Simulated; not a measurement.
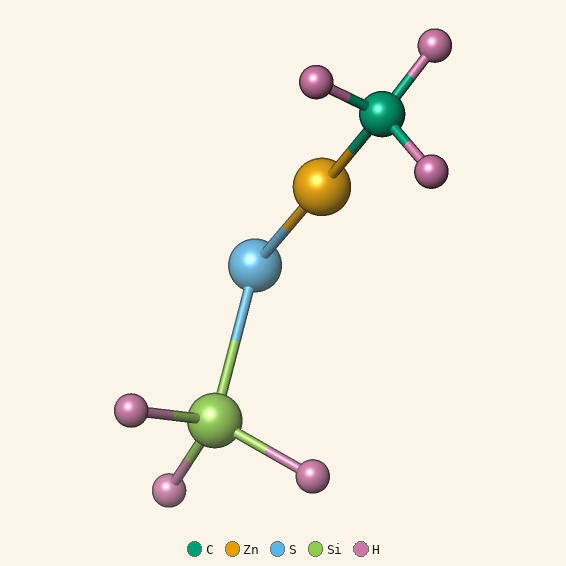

Starting geometry of the run.

Input:

```yaml
crystal:
  periodic: [false, false, false]
  atoms:
    - {symbol: C, position_ang: [-1.498258, 1.983137, 0.291438]}
    - {symbol: Zn, position_ang: [0.165843, 1.013459, 0.137013]}
    - {symbol: S, position_ang: [2.067498, -0.033803, -0.028168]}
    - {symbol: Si, position_ang: [1.312161, -2.003442, -0.293175]}
    - {symbol: H, position_ang: [-2.221688, 1.406866, 0.871859]}
    - {symbol: H, position_ang: [-1.922284, 2.176797, -0.695745]}
    - {symbol: H, position_ang: [-1.337756, 2.939475, 0.793231]}
    - {symbol: H, position_ang: [0.495121, -2.129361, -1.530718]}
    - {symbol: H, position_ang: [0.461598, -2.436509, 0.848983]}
    - {symbol: H, position_ang: [2.477766, -2.916619, -0.394728]}
basis:
  gaussian: {orbitals: "6-31G*"}
hamiltonian: {xc: {name: revPBE}}
md: {timestep: 0.5 fs, n_steps: 20, ensemble: nvt_nose_hoover, temperature: 700, initial_velocities: maxwell_boltzmann, seed: 178}
```

It was started with:

```sh
dft run in.yaml --threads 4 --pin off --events-out ev --progress --plain --max-ram 10444MiB
```

What the program printed (its end):

```
mean field -68251.53946844 eV, -2508.1978129102 hartree, gradient 2.0e-5 eV, S^2 0.000000; 1 other end points of the search recorded, 0 dependent functions left out
the calculation of the forces begins
reference -68251.53952720 eV, -2508.1978150696 hartree; 36, 36 occupied and 65, 65 virtual orbitals, 1237 factors
md step    20: t =    10.00 fs  T =   392.2 K  F+E_penalty+E_count = -68251.53946844 eV  E_kin = 0.405599 eV  conserved = -68251.13490525 eV  (28 SCF iters)
Total energy: -68251.53952720 eV, -2508.1978150696 hartree
Atom 0 at    -1.438476     1.999410     0.357309 Å, force     0.106282    -0.166034    -1.746541 eV/Å
Atom 1 at     0.140683     1.015375     0.122825 Å, force     0.590002    -0.483126     0.555751 eV/Å
Atom 2 at     2.084776     0.019364    -0.014484 Å, force    -0.231194    -1.056090    -0.199419 eV/Å
Atom 3 at     1.327961    -2.063483    -0.300818 Å, force     0.222472     0.411635     0.570846 eV/Å
Atom 4 at    -2.316377     1.496647     0.733526 Å, force    -0.438922    -0.419625     0.552860 eV/Å
Atom 5 at    -1.668166     2.178053    -0.722689 Å, force    -0.287900     0.295889     0.208877 eV/Å
Atom 6 at    -1.318859     2.973811     0.801197 Å, force     0.107506     0.672042     0.518903 eV/Å
Atom 7 at     0.416605    -2.166670    -1.443236 Å, force    -0.203448     0.074893    -0.793958 eV/Å
Atom 8 at     0.451948    -2.582549     0.776444 Å, force    -0.271434     0.249991     0.587308 eV/Å
Atom 9 at     2.317420    -3.194975    -0.339276 Å, force     0.406636     0.420424    -0.254629 eV/Å
Dipole moment:    -0.414370     0.172035    -0.072741 e Å
```

The run converged.

Run time: the run behind this (10 atoms in its input) took 18 s of wall time on 4 threads of Intel Xeon Platinum 8488C. The host was shared, and the program was a development build.
